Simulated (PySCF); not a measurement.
# C₆H₉FO: a tour of settings

Aim: see how C₆H₉FO (`C[C@@H]1C[C@H](F)[C@@H]2O[C@@H]21`) answers to the choice of functional, basis, grid and SCF options.

Computed with PySCF 2.14.0, with density-fitted response routines of our own, on a single molecule in the gas phase. Atoms count from 0, in the outputs and in this text.

## (1) The starting structure

17 atoms, charge 0, multiplicity 1; geometry from: GFN2-xTB.

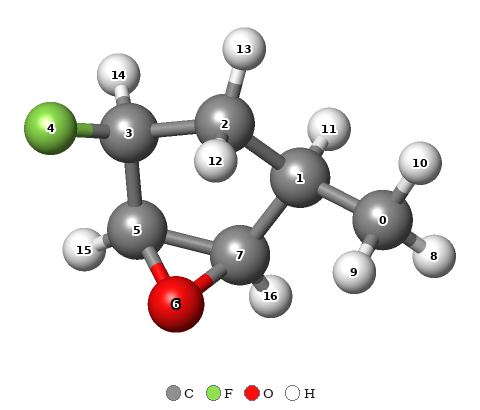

As it starts; carbon grey, fluorine green, oxygen red, hydrogen white, atoms numbered.

## (2) J couplings: PBE0/def2-SVP

Job settings and geometry (Å):

```
{"job": {"kind": "j", "xc": "PBE0", "basis": "def2-SVP"}, "charge": 0, "multiplicity": 1}
C      2.002106    -0.423665     0.420647
C      0.718554    -0.226307    -0.375700
C      0.060659     1.143610    -0.133900
C     -1.439296     0.926315    -0.363411
F     -2.197933     1.820271     0.355528
C     -1.667996    -0.514487     0.055549
O     -1.013836    -0.894595     1.230475
C     -0.376424    -1.203279     0.026702
H      2.432736    -1.399120     0.206275
H      1.788713    -0.366527     1.485257
H      2.730271     0.342238     0.165427
H      0.919862    -0.362802    -1.443749
H      0.195274     1.436245     0.908221
H      0.466869     1.924268    -0.773045
H     -1.732175     1.056637    -1.413499
H     -2.617089    -0.991384    -0.150629
H     -0.277293    -2.255390    -0.210057
```

Method: PBE0/def2-SVP indirect spin-spin coupling, non-relativistic, gas phase.

Launch:

```bash
$ OMP_NUM_THREADS=1 python probes_run.py task.json out
```

This one command runs all jobs of the session in turn.

The program printed:

```text
coarse grid: 14272 points
cycle   1  E = -408.1658352780  dE =  1.266e+00  |g| = 7.185e-01  |ddm| = 4.300e+00
cycle   2  E = -408.0384123055  dE =  1.274e-01  |g| = 1.111e+00  |ddm| = 2.414e+00
cycle   3  E = -408.2641001191  dE = -2.257e-01  |g| = 1.093e-01  |ddm| = 1.641e+00
cycle   4  E = -408.2662592946  dE = -2.159e-03  |g| = 4.474e-02  |ddm| = 1.570e-01
cycle   5  E = -408.2666649134  dE = -4.056e-04  |g| = 8.956e-03  |ddm| = 5.697e-02
cycle   6  E = -408.2666785220  dE = -1.361e-05  |g| = 3.575e-03  |ddm| = 1.436e-02
cycle   7  E = -408.2666811309  dE = -2.609e-06  |g| = 4.722e-04  |ddm| = 4.245e-03
final grid: 138408 points
cycle   8  E = -408.3317585772  dE = -4.420e-05  |g| = 1.107e-02  |ddm| = 5.098e-02
cycle   9  E = -408.3317278753  dE =  3.070e-05  |g| = 1.688e-02  |ddm| = 3.042e-02
cycle  10  E = -408.3317848086  dE = -5.693e-05  |g| = 1.600e-03  |ddm| = 2.011e-02
cycle  11  E = -408.3317853682  dE = -5.596e-07  |g| = 2.241e-04  |ddm| = 2.024e-03
cycle  12  E = -408.3317853762  dE = -7.989e-09  |g| = 1.134e-04  |ddm| = 4.813e-04
cycle  13  E = -408.3317853783  dE = -2.167e-09  |g| = 2.456e-05  |ddm| = 1.525e-04
cycle  14  E = -408.3317853785  dE = -1.095e-10  |g| = 4.637e-06  |ddm| = 3.662e-05
converged SCF energy = -408.3317853785

Indirect spin-spin couplings (Hz)
  i      j    bonds     total        FC       PSO       DSO        SD
  0 C    1 C    1     80.921    80.985    -0.301     0.238         -
  0 C    2 C    2     -0.725    -0.616    -0.140     0.032         -
  0 C    3 C    3      5.835     5.858     0.020    -0.043         -
  0 C    5 C    3      5.472     5.547    -0.008    -0.068         -
  0 C    6 O    3     -0.002    -0.065     0.067    -0.004         -
  0 C    7 C    2     -4.732    -4.669    -0.116     0.053         -
  0 C    8 H    1    164.380   162.781     0.884     0.714         -
  0 C    9 H    1    166.581   165.085     0.734     0.762         -
  0 C   10 H    1    168.398   166.830     0.855     0.713         -
  0 C   11 H    2     -6.332    -6.349     0.124    -0.107         -
  0 C   12 H    3      5.442     5.328    -0.091     0.205         -
  0 C   13 H    3      0.177     0.196     0.083    -0.102         -
  0 C   16 H    3      0.829     0.799     0.086    -0.057         -
  1 C    2 C    1     78.442    78.458    -0.305     0.290         -
  1 C    3 C    2      0.690     0.719    -0.120     0.091         -
  1 C    4 F    3     12.443    13.466    -0.843    -0.248     0.068
  1 C    5 C    2      0.834     0.894    -0.109     0.049         -
  1 C    6 O    2     -4.260    -4.043    -0.207    -0.009         -
  1 C    7 C    1     94.908    95.271    -0.693     0.330         -
  1 C    8 H    2     -6.127    -6.183     0.085    -0.029         -
  1 C    9 H    2     -7.995    -8.039     0.030     0.015         -
  1 C   10 H    2     -6.797    -6.858     0.091    -0.030         -
  1 C   11 H    1    164.527   162.856     0.467     1.204         -
  1 C   12 H    2     -8.869    -9.009     0.037     0.102         -
  1 C   13 H    2     -4.338    -4.404     0.062     0.004         -
  1 C   14 H    3      0.009    -0.007     0.017    -0.001         -
  1 C   15 H    3      0.660     0.792     0.289    -0.421         -
  1 C   16 H    2      6.826     6.889     0.038    -0.101         -
  2 C    3 C    1     89.157    89.612    -0.773     0.318         -
  2 C    4 F    2     49.053    49.757    -1.547     0.051     0.792
  2 C    5 C    2     -0.503    -0.460    -0.114     0.071         -
  2 C    6 O    3     -2.686    -2.600    -0.065    -0.021         -
  2 C    7 C    2     -4.186    -4.165    -0.096     0.075         -
  2 C    8 H    3     10.833    10.951     0.246    -0.364         -
  2 C    9 H    3      2.525     2.484    -0.074     0.115         -
  2 C   10 H    3      2.148     2.074    -0.045     0.118         -
  2 C   11 H    2     -7.198    -7.245     0.015     0.032         -
  2 C   12 H    1    163.869   162.341     0.364     1.165         -
  2 C   13 H    1    176.287   174.715     0.525     1.048         -
  2 C   14 H    2     -3.962    -3.931    -0.029    -0.002         -
  2 C   15 H    3      3.590     3.735     0.313    -0.458         -
  2 C   16 H    3      3.370     3.493     0.324    -0.447         -
  3 C    4 F    1   -301.199  -345.220    25.471     1.013    17.537
  3 C    5 C    1    114.016   114.798    -1.144     0.361         -
  3 C    6 O    2     -3.893    -3.805    -0.073    -0.015         -
  3 C    7 C    2      7.111     7.168    -0.131     0.074         -
  3 C    8 H    4      1.640     1.691     0.217    -0.269         -
  3 C    9 H    4     -0.245    -0.204     0.075    -0.116         -
  3 C   10 H    4     -0.271    -0.245     0.166    -0.191         -
  3 C   11 H    3     -0.033    -0.141     0.025     0.083         -
  3 C   12 H    2    -10.553   -10.645    -0.093     0.184         -
  3 C   13 H    2     -5.465    -5.384    -0.153     0.072         -
  3 C   14 H    1    188.929   188.131    -0.562     1.360         -
  3 C   15 H    2      5.404     5.549    -0.105    -0.040         -
  3 C   16 H    3      1.020     1.123     0.267    -0.371         -
  4 F    5 C    2     48.732    48.266    -0.811     0.131     1.147
  4 F    6 O    3      5.057     4.359     0.184     0.019     0.495
  4 F    7 C    3     16.143    17.978    -0.985    -0.310    -0.541
  4 F    8 H    5      2.200     2.490     0.812    -1.074    -0.028
  4 F   10 H    5      0.670     0.707     0.659    -0.749     0.053
  4 F   11 H    4      0.595     1.431     0.418    -1.255     0.001
  4 F   12 H    3     26.299    25.571     0.734     0.658    -0.664
  4 F   13 H    3     -1.824    -2.633     1.509    -0.585    -0.114
  4 F   14 H    2     66.759    62.026     8.714    -0.679    -3.301
  4 F   15 H    3     -0.332    -1.370     1.547    -0.444    -0.065
  4 F   16 H    4      1.070     1.328     0.978    -1.636     0.400
  5 C    6 O    1     34.085    34.232    -0.001    -0.147         -
  5 C    7 C    1     60.433    60.712    -0.590     0.311         -
  5 C    8 H    4     -0.368    -0.250     0.185    -0.302         -
  5 C   10 H    4      0.861     0.965     0.234    -0.338         -
  5 C   11 H    3      0.474     0.511     0.065    -0.102         -
  5 C   12 H    3      0.812     0.788     0.051    -0.027         -
  5 C   13 H    3      8.152     8.253     0.272    -0.373         -
  5 C   14 H    2      1.028     1.023    -0.162     0.168         -
  5 C   15 H    1    252.969   252.075    -0.429     1.324         -
  5 C   16 H    2     -3.320    -3.250     0.178    -0.248         -
  6 O    7 C    1     33.869    33.514     0.500    -0.145         -
  6 O   11 H    3     -3.369    -3.521    -0.121     0.272         -
  6 O   12 H    4     -0.167    -0.036     0.040    -0.171         -
  6 O   13 H    4     -0.154    -0.139    -0.249     0.234         -
  6 O   14 H    3     -3.276    -3.411    -0.140     0.276         -
  6 O   15 H    2     -8.205    -7.631    -0.733     0.158         -
  6 O   16 H    2     -7.833    -7.353    -0.638     0.159         -
  7 C    8 H    3      2.077     2.049    -0.142     0.171         -
  7 C    9 H    3      2.991     2.935    -0.139     0.195         -
  7 C   10 H    3     11.894    11.996     0.225    -0.327         -
  7 C   11 H    2     -4.867    -4.961    -0.084     0.177         -
  7 C   12 H    3      0.369     0.351     0.055    -0.037         -
  7 C   13 H    3      7.330     7.426     0.267    -0.363         -
  7 C   14 H    3     -0.345    -0.316     0.075    -0.104         -
  7 C   15 H    2     -3.397    -3.325     0.201    -0.273         -
  7 C   16 H    1    248.377   247.492    -0.422     1.307         -
  8 H    9 H    2    -12.801   -12.333     1.900    -2.368         -
  8 H   10 H    2    -12.847   -12.329     2.024    -2.542         -
  8 H   11 H    3      2.371     2.358     0.137    -0.124         -
  8 H   12 H    4     -0.302     0.099     0.977    -1.378         -
  8 H   13 H    4     -0.883    -0.463     1.003    -1.422         -
  8 H   14 H    5     -0.237     0.067     0.791    -1.095         -
  8 H   15 H    5     -0.417    -0.042     0.846    -1.221         -
  8 H   16 H    4      0.187    -0.078    -0.549     0.814         -
  9 H   10 H    2    -12.726   -12.239     1.930    -2.417         -
  9 H   11 H    3      8.575     9.422     1.785    -2.632         -
  9 H   12 H    4      0.347    -0.280    -1.347     1.973         -
  9 H   13 H    4     -0.475    -0.180     0.682    -0.977         -
  9 H   14 H    5     -0.241     0.151     0.904    -1.296         -
  9 H   15 H    5     -0.344     0.083     0.954    -1.380         -
  9 H   16 H    4     -0.316    -0.134     0.393    -0.575         -
 10 H   11 H    3      2.051     2.137     0.280    -0.365         -
 10 H   14 H    5     -0.249    -0.008     0.651    -0.892         -
 10 H   15 H    5     -0.202     0.248     1.050    -1.500         -
 10 H   16 H    4     -0.818    -0.379     1.077    -1.516         -
 11 H   12 H    3      6.495     7.264     1.600    -2.368         -
 11 H   13 H    3      5.064     4.864    -0.196     0.396         -
 11 H   15 H    4     -0.491    -0.088     0.811    -1.213         -
 11 H   16 H    3      0.764     0.736     0.131    -0.102         -
 12 H   13 H    2    -12.895   -12.668     1.466    -1.692         -
 12 H   14 H    3      5.377     6.203     1.591    -2.416         -
 12 H   15 H    4     -0.839    -0.229     1.289    -1.899         -
 12 H   16 H    4     -0.757    -0.164     1.304    -1.897         -
 13 H   14 H    3      5.382     5.181    -0.182     0.383         -
 13 H   15 H    4     -0.321     0.272     1.321    -1.915         -
 13 H   16 H    4     -0.277     0.284     1.313    -1.874         -
 14 H   15 H    3      0.850     0.787     0.119    -0.056         -
 14 H   16 H    4     -0.459    -0.087     0.804    -1.176         -
 15 H   16 H    3      1.283     1.475     0.345    -0.537         -
```

Wall time 30 s (1 thread of Arm Neoverse V2, shared host); peak memory 0.79 GiB.

The basis is not made for couplings: without tight functions at the nuclei these values are rough.

Couplings of 1 Hz or more, nine at most for each number of bonds, with means over like pairs (isotopes 13C, 19F, 1H, 17O):

| pair | bonds | J (Hz) | Fermi contact (Hz) | dihedral (°) |
| --- | --- | --- | --- | --- |
| C3–F4 | 1 | -301.2 | -345.2 | – |
| C5–H15 | 1 | 253.0 | 252.1 | – |
| C7–H16 | 1 | 248.4 | 247.5 | – |
| C3–H14 | 1 | 188.9 | 188.1 | – |
| C2–H13 | 1 | 176.3 | 174.7 | – |
| C0–H8 | 1 | 166.5 | 164.9 | – |
| C1–H11 | 1 | 164.5 | 162.9 | – |
| C2–H12 | 1 | 163.9 | 162.3 | – |
| C3–C5 | 1 | 114.0 | 114.8 | – |
| F4–H14 | 2 | 66.8 | 62.0 | – |
| C2–F4 | 2 | 49.1 | 49.8 | – |
| F4–C5 | 2 | 48.7 | 48.3 | – |
| H12–H13 | 2 | -12.9 | -12.7 | – |
| H8–H9 | 2 | -12.8 | -12.3 | – |
| C3–H12 | 2 | -10.6 | -10.6 | – |
| C1–H12 | 2 | -8.9 | -9.0 | – |
| O6–H15 | 2 | -8.2 | -7.6 | – |
| O6–H16 | 2 | -7.8 | -7.4 | – |
| F4–H12 | 3 | 26.3 | 25.6 | 36 |
| F4–C7 | 3 | 16.1 | 18.0 | -141 |
| C1–F4 | 3 | 12.4 | 13.5 | 153 |
| C5–H13 | 3 | 8.2 | 8.3 | 154 |
| C7–H13 | 3 | 7.3 | 7.4 | -153 |
| H11–H12 | 3 | 6.5 | 7.3 | -159 |
| C0–C3 | 3 | 5.8 | 5.9 | -152 |
| C7–H8 | 3 | 5.7 | 5.7 | – |
| C0–C5 | 3 | 5.5 | 5.5 | 140 |
| F4–H16 | 4 | 1.1 | 1.3 | – |

The spin-dipole term was solved for some atoms only; pairs without it lack that part.

The response was solved for the nuclei of C, F, H alone, so couplings that need other nuclei can be missing.

Quadrupole couplings from the field gradients of the same density:

| atom | isotope | eQq/h (MHz) | η |
| --- | --- | --- | --- |
| O6 | 17O | 12.3 | 0.09 |

(Continued in part 2 of 3.)
